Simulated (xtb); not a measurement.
**Frequency calculation of C₂H₄AlCl**

The run: frequency calculation of C₂H₄AlCl, SMILES [Cl][Al]1[CH2][CH2]1. Method and program: GFN2-xTB (xtb 6.7.1).

The geometry was optimised with GFN2-xTB.

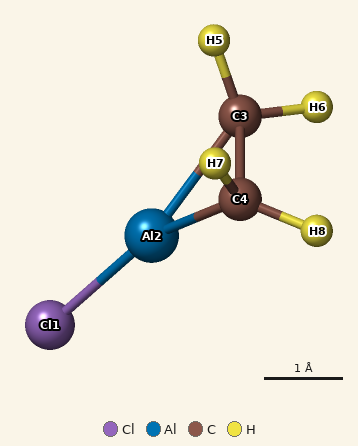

**Figure 1.** The structure (ball-and-stick view, seen at a tilt; atoms are numbered from 1 in the order of the input). Sticks mark near contacts. Bond lengths as drawn: Al–C 1.94 Å, Al–Cl 2.02 Å, C–C 1.66 Å and C–H 1.09 Å.

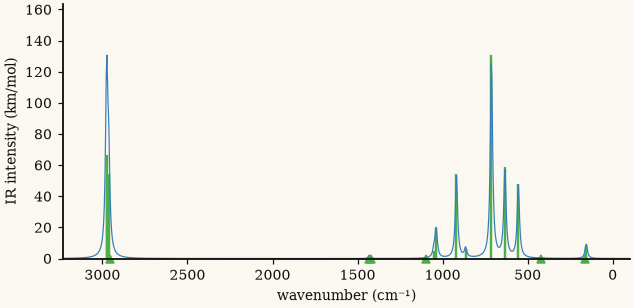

**Figure 2.** Harmonic infrared spectrum, unscaled: sticks (degenerate modes added up, dark ones marked on the axis) with a Lorentzian envelope of 16 cm⁻¹ full width, scaled to the tallest stick. 18 modes from 155 to 2976 cm⁻¹, none imaginary. The strongest line is at 713 cm⁻¹ (131 km/mol).

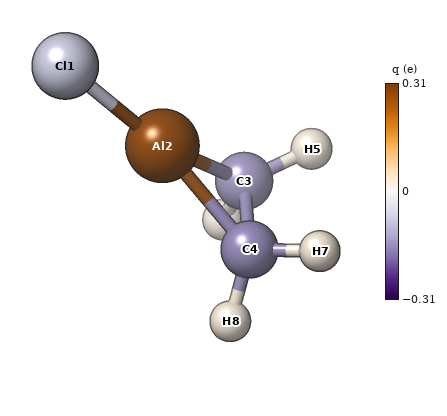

**Figure 3.** Mulliken charges, as the colour of each atom (ball-and-stick view, seen at a tilt; atoms are numbered from 1 in the order of the input). By element: Cl −0.07, Al +0.29, C −0.17 and H +0.03 e.

The input and output of the run follow.

### Input (mol.xyz)
```
8
start
Cl     0.05542    -1.07739     3.15580
Al     0.02194    -0.42540     1.24588
C      0.24110     0.89058    -0.16343
C     -0.25572    -0.60742    -0.66611
H      1.19265     1.16802    -0.61415
H     -0.47996     1.66262    -0.42675
H      0.44844    -1.04953    -1.36896
H     -1.22386    -0.56147    -1.16228
```

### File xtb.inp
```
$symmetry
   desy=0.0001
$end
```

Command:
```bash
xtb --hess --input xtb.inp --uhf 0 -- mol.xyz | tee xtb.out
```

### The program's output
```
* xtb version 6.7.1
   ID    Z sym.   atoms
    1   17 Cl     1
    2   13 Al     2
    3    6 C      3, 4
    4    1 H      5-8

           -------------------------------------------------
          |                Calculation Setup                |
           -------------------------------------------------

          program call               : xtb --hess --input xtb.inp --uhf 0 -- mol.xyz
          coordinate file            : mol.xyz
          omp threads                :                     1

           -------------------------------------------------
          |                 G F N 2 - x T B                 |
           -------------------------------------------------

      * Hamiltonian:
        H0-scaling (s, p, d)           1.850000    2.230000    2.230000
        zeta-weighting                 0.500000
      * Dispersion:
        s8                             2.700000
        a1                             0.520000
        a2                             5.000000
        s9                             5.000000
      * Repulsion:
        kExp                           1.500000    1.000000
        rExp                           1.000000
      * Coulomb:
        alpha                          2.000000
        third order                    shell-resolved
        anisotropic                    true
        a3                             3.000000
        a5                             4.000000
        cn-shift                       1.200000
        cn-exp                         4.000000
        max-rad                        5.000000

          ...................................................
          :                      SETUP                      :
          :.................................................:
          :  # basis functions                  32          :
          :  # atomic orbitals                  30          :
          :  # shells                           14          :
          :  # electrons                        22          :
          :  max. iterations                   250          :
          :  Hamiltonian                  GFN2-xTB          :
          :  restarted?                      false          :
          :  GBSA solvation                  false          :
          :  PC potential                    false          :
          :  electronic temp.          300.0000000     K    :
          :  accuracy                    1.0000000          :
          :  -> integral cutoff          0.2500000E+02      :
          :  -> integral neglect         0.1000000E-07      :
          :  -> SCF convergence          0.1000000E-05 Eh   :
          :  -> wf. convergence          0.1000000E-03 e    :
          :  Broyden damping             0.4000000          :
          :  net charge                          0          :
          :  unpaired electrons                  0          :
          ...................................................

 iter      E             dE          RMSdq      gap      omega  full diag
   1    -11.9690679 -0.119691E+02  0.201E+01    3.00       0.0  T
   2    -12.0152350 -0.461671E-01  0.125E+01    2.21       1.0  T
   3    -12.0042010  0.110339E-01  0.329E+00    1.82       1.0  T
   4    -12.0204304 -0.162293E-01  0.128E+00    2.01       1.0  T
   5    -12.0233162 -0.288582E-02  0.109E+00    1.90       1.0  T
   6    -12.0243318 -0.101561E-02  0.283E-01    2.00       1.0  T
   7    -12.0242752  0.566008E-04  0.232E-01    1.95       1.0  T
   8    -12.0243924 -0.117206E-03  0.533E-02    2.00       1.0  T
   9    -12.0244053 -0.128609E-04  0.231E-02    1.98       1.5  T
  10    -12.0244045  0.759432E-06  0.168E-02    1.99       2.1  T
  11    -12.0244054 -0.877803E-06  0.110E-02    1.99       3.2  T
  12    -12.0244062 -0.773543E-06  0.295E-03    1.99      12.0  T
  13    -12.0244061  0.996368E-07  0.423E-03    1.99       8.4  T
  14    -12.0244062 -0.102565E-06  0.884E-04    1.99      40.0  T
  15    -12.0244062 -0.460825E-08  0.149E-04    1.99     237.2  T

   *** convergence criteria satisfied after 15 iterations ***

         #    Occupation            Energy/Eh            Energy/eV
      -------------------------------------------------------------
         1        2.0000           -1.0602806             -28.8517
       ...           ...                  ...                  ...
         5        2.0000           -0.4694960             -12.7756
         6        2.0000           -0.4610313             -12.5453
         7        2.0000           -0.4584174             -12.4742
         8        2.0000           -0.4479922             -12.1905
         9        2.0000           -0.4202051             -11.4344
        10        2.0000           -0.3932990             -10.7022
        11        2.0000           -0.3280048              -8.9255 (HOMO)
        12                         -0.2550142              -6.9393 (LUMO)
        13                         -0.1690099              -4.5990
        14                         -0.1288383              -3.5059
        15                         -0.1148226              -3.1245
        16                         -0.1052056              -2.8628
       ...                                ...                  ...
        30                          1.5555533              42.3288
      -------------------------------------------------------------
                  HL-Gap            0.0729906 Eh            1.9862 eV
             Fermi-level           -0.2915095 Eh           -7.9324 eV

 SCC (total)                   0 d,  0 h,  0 min,  0.011 sec
 SCC setup                      ...        0 min,  0.000 sec (  1.093%)
 Dispersion                     ...        0 min,  0.000 sec (  0.494%)
 classical contributions        ...        0 min,  0.000 sec (  0.180%)
 integral evaluation            ...        0 min,  0.002 sec ( 14.581%)
 iterations                     ...        0 min,  0.006 sec ( 56.600%)
 molecular gradient             ...        0 min,  0.003 sec ( 25.577%)
 printout                       ...        0 min,  0.000 sec (  1.331%)

         :::::::::::::::::::::::::::::::::::::::::::::::::::::
         ::                     SUMMARY                     ::
         :::::::::::::::::::::::::::::::::::::::::::::::::::::
         :: total energy             -11.911396381335 Eh    ::
         :: gradient norm              0.000069615743 Eh/a0 ::
         :: HOMO-LUMO gap              1.986174265252 eV    ::
         ::.................................................::
         :: SCC energy               -12.024402913720 Eh    ::
         :: -> isotropic ES            0.030294684604 Eh    ::
         :: -> anisotropic ES          0.003549136015 Eh    ::
         :: -> anisotropic XC         -0.001658916282 Eh    ::
         :: -> dispersion             -0.003717297599 Eh    ::
         :: repulsion energy           0.113006532385 Eh    ::
         :: add. restraining           0.000000000000 Eh    ::
         :: total charge               0.000000000000 e     ::
         :::::::::::::::::::::::::::::::::::::::::::::::::::::

           -------------------------------------------------
          |                Numerical Hessian                |
           -------------------------------------------------
step length          :   0.00500
SCC accuracy         :   0.30000
Hessian scale factor :   1.00000
frozen atoms in %    :   0.00000    0
RMS gradient         :   0.00007
estimated CPU  time      0.01 min

writing file <hessian>.

 projected vibrational frequencies (cm⁻¹)
eigval :       -0.00    -0.00    -0.00     0.00     0.00     0.00
eigval :      155.49   157.12   163.95   420.68   554.96   633.78
eigval :      712.97   864.93   918.61  1037.96  1050.91  1096.95
eigval :     1422.37  1434.76  2953.57  2962.80  2973.86  2975.78
           -------------------------------------------------
          |                Property Printout                |
           -------------------------------------------------

    * Orbital Energies and Occupations

         #    Occupation            Energy/Eh            Energy/eV
      -------------------------------------------------------------
         1        2.0000           -1.0602807             -28.8517
         2        2.0000           -0.5686821             -15.4746
         3        2.0000           -0.5305677             -14.4375
         4        2.0000           -0.5005601             -13.6209
         5        2.0000           -0.4694958             -12.7756
         6        2.0000           -0.4610315             -12.5453
         7        2.0000           -0.4584174             -12.4742
         8        2.0000           -0.4479919             -12.1905
         9        2.0000           -0.4202047             -11.4344
        10        2.0000           -0.3932989             -10.7022
        11        2.0000           -0.3280045              -8.9255 (HOMO)
        12                         -0.2550150              -6.9393 (LUMO)
        13                         -0.1690103              -4.5990
        14                         -0.1288388              -3.5059
        15                         -0.1148233              -3.1245
        16                         -0.1052064              -2.8628
        17                         -0.0041756              -0.1136
        18                          0.0070181               0.1910
        19                          0.0073763               0.2007
        20                          0.0115574               0.3145
        21                          0.0118848               0.3234
        22                          0.0211656               0.5759
       ...                                ...                  ...
        30                          1.5555523              42.3287
      -------------------------------------------------------------
                  HL-Gap            0.0729895 Eh            1.9861 eV
             Fermi-level           -0.2915097 Eh           -7.9324 eV

     #   Z          covCN         q      C6AA      α(0)
     1  17 Cl       0.769    -0.072   101.239    15.391
     2  13 Al       2.453     0.291    98.924    20.557
     3   6 C        3.639    -0.167    24.173     7.072
     4   6 C        3.639    -0.167    24.173     7.072
     5   1 H        0.925     0.029     2.604     2.523
     6   1 H        0.925     0.029     2.604     2.523
     7   1 H        0.925     0.029     2.603     2.523
     8   1 H        0.925     0.029     2.604     2.523

 Mol. C6AA /au·bohr⁶  :       1286.291112
 Mol. C8AA /au·bohr⁸  :      54888.079228
 Mol. α(0) /au        :         60.185328

Wiberg/Mayer (AO) data.
largest (>0.10) Wiberg bond orders for each atom

 ---------------------------------------------------------------------------
     #   Z sym  total        # sym  WBO       # sym  WBO       # sym  WBO
 ---------------------------------------------------------------------------
     1  17 Cl   1.589 --     2 Al   1.437
     2  13 Al   3.622 --     1 Cl   1.437     3 C    1.009     4 C    1.009
     3   6 C    3.934 --     2 Al   1.009     4 C    0.950     6 H    0.949
                             5 H    0.949
     4   6 C    3.934 --     2 Al   1.009     3 C    0.950     7 H    0.949
                             8 H    0.949
     5   1 H    0.999 --     3 C    0.949
     6   1 H    0.999 --     3 C    0.949
     7   1 H    0.999 --     4 C    0.949
     8   1 H    0.999 --     4 C    0.949
 ---------------------------------------------------------------------------

Topologies differ in total number of bonds
Writing topology from bond orders to xtbtopo.mol

molecular dipole:
                 x           y           z       tot (Debye)
 q only:        0.006      -0.110       0.322
   full:        0.004      -0.067       0.197       0.529
molecular quadrupole (traceless):
                xx          xy          yy          xz          yz          zz
 q only:        0.814      -0.198       0.056      -0.099       0.362      -0.870
  q+dip:       -0.734      -0.639      -2.010      -0.146      -1.824       2.744
   full:        3.064      -1.693      -2.090      -0.647      -0.394      -0.973
Molecule has no symmetry elements
It seems to be the C1 point group

           -------------------------------------------------
          |               Frequency Printout                |
           -------------------------------------------------
 projected vibrational frequencies (cm⁻¹)
eigval :       -0.00    -0.00    -0.00     0.00     0.00     0.00
eigval :      155.49   157.12   163.95   420.68   554.96   633.78
eigval :      712.97   864.93   918.61  1037.96  1050.91  1096.95
eigval :     1422.37  1434.76  2953.57  2962.80  2973.86  2975.78
 reduced masses (amu)
   1: 23.45   2: 21.33   3: 25.59   4: 30.78   5: 15.71   6:  9.94   7: 22.68   8: 22.00
   9:  1.93  10: 23.45  11:  4.97  12: 11.85  13: 19.20  14:  1.27  15: 15.23  16:  5.14
  17:  2.81  18:  2.98  19:  1.93  20:  2.11  21:  2.06  22:  1.52  23:  1.52  24:  2.03
 IR intensities (km·mol⁻¹)
   1:  0.01   2:  0.02   3:  0.01   4:  0.03   5:  0.02   6:  0.01   7:  8.18   8:  1.69
   9:  0.00  10:  0.31  11: 47.91  12: 58.62  13:130.72  14:  6.23  15: 54.25  16: 19.42
  17:  5.05  18:  0.01  19:  0.44  20:  0.69  21:  0.01  22: 54.40  23: 53.18  24: 66.56
 Raman intensities (Ä⁴*amu⁻¹)
   1:  0.00   2:  0.00   3:  0.00   4:  0.00   5:  0.00   6:  0.00   7:  0.00   8:  0.00
   9:  0.00  10:  0.00  11:  0.00  12:  0.00  13:  0.00  14:  0.00  15:  0.00  16:  0.00
  17:  0.00  18:  0.00  19:  0.00  20:  0.00  21:  0.00  22:  0.00  23:  0.00  24:  0.00
 output can be read by thermo (or use thermo option).
 writing <g98.out> molden fake output.
 recommended (thermochemical) frequency scaling factor: 1.0
           -------------------------------------------------
          |             Thermodynamic Functions             |
           -------------------------------------------------

c1  symmetry found (for desy threshold:  0.10E-03) used in thermo

          ...................................................
          :                      SETUP                      :
          :.................................................:
          :  # frequencies                          18      :
          :  # imaginary freq.                       0      :
          :  linear?                             false      :
          :  only rotor calc.                    false      :
          :  symmetry                               c1      :
          :  rotational number                       1      :
          :  scaling factor                  1.0000000      :
          :  rotor cutoff                   50.0000000 cm⁻¹ :
          :  imag. cutoff                  -20.0000000 cm⁻¹ :
          :.................................................:

    mode    ω/cm⁻¹     T·S(HO)/kcal·mol⁻¹    T·S(FR)/kcal·mol⁻¹   T·S(vib)
   ------------------------------------------------------------------------
       1    155.49    -0.77638 ( 98.94%)    -0.72027 (  1.06%)    -0.77579
       2    157.12    -0.77048 ( 98.98%)    -0.71718 (  1.02%)    -0.76994
       3    163.95    -0.74649 ( 99.14%)    -0.70458 (  0.86%)    -0.74613
   ------------------------------------------------------------------------

   temp. (K)  partition function   enthalpy   heat capacity  entropy
                                   cal/mol     cal/K/mol   cal/K/mol   J/K/mol
 298.15  VIB   9.16                 1771.451     12.134     10.339
         ROT  0.956E+05              888.752      2.981     25.771
         INT  0.876E+06             2660.204     15.115     36.110
         TR   0.833E+27             1481.254      4.968     39.402
         TOT                        4141.4577    20.0832    75.5124   315.9439

       T/K    H(0)-H(T)+PV         H(T)/Eh          T*S/Eh         G(T)/Eh
   ------------------------------------------------------------------------
    298.15    0.659983E-02    0.578391E-01    0.358784E-01    0.219607E-01
   ------------------------------------------------------------------------

         :::::::::::::::::::::::::::::::::::::::::::::::::::::
         ::                  THERMODYNAMIC                  ::
         :::::::::::::::::::::::::::::::::::::::::::::::::::::
         :: total free energy         -11.889435650917 Eh   ::
         ::.................................................::
         :: total energy              -11.911396381469 Eh   ::
         :: zero point energy           0.051239280174 Eh   ::
         :: G(RRHO) w/o ZPVE           -0.029278549621 Eh   ::
         :: G(RRHO) contrib.            0.021960730553 Eh   ::
         :::::::::::::::::::::::::::::::::::::::::::::::::::::

           -------------------------------------------------
          | TOTAL ENERGY              -11.911396381469 Eh   |
          | TOTAL ENTHALPY            -11.853557268278 Eh   |
          | TOTAL FREE ENERGY         -11.889435650917 Eh   |
          | GRADIENT NORM               0.000069836087 Eh/α |
          | HOMO-LUMO GAP               1.986146678501 eV   |
           -------------------------------------------------

------------------------------------------------------------------------
------------------------------------------------------------------------
 total:
 *  cpu-time:     0 d,  0 h,  0 min,  0.379 sec
 * ratio c/w:     0.993 speedup
 SCF:
 *  cpu-time:     0 d,  0 h,  0 min,  0.011 sec
 * ratio c/w:     1.000 speedup
 analytical hessian:
 *  cpu-time:     0 d,  0 h,  0 min,  0.345 sec
 * ratio c/w:     0.992 speedup
```

### Standard error
```
normal termination of xtb
```

### Summary

| quantity | value |
| --- | --- |
| outcome | converged |
| electrons treated | 22 |
| total energy | −11.911396 hartree |
| dispersion energy | −0.003717 hartree |
| basis functions | 32 |
| HOMO | −8.93 eV |
| LUMO | −6.94 eV |
| zero-point energy | 0.051239 hartree |
| dipole moment | 0.53 D |
| wavenumbers, lowest and highest | 155 and 2976 cm⁻¹ |
| hardware | 1 thread of Intel Xeon @ 2.70GHz, 189 GiB of memory available, shared host |
| peak memory | 0.072 GiB |

### Notes

Settings chosen away from the usual ones: method = gfn2-xtb; task = frequencies; x = {"symmetry_threshold": 0.0001}; geo = {"prev": "A"}.
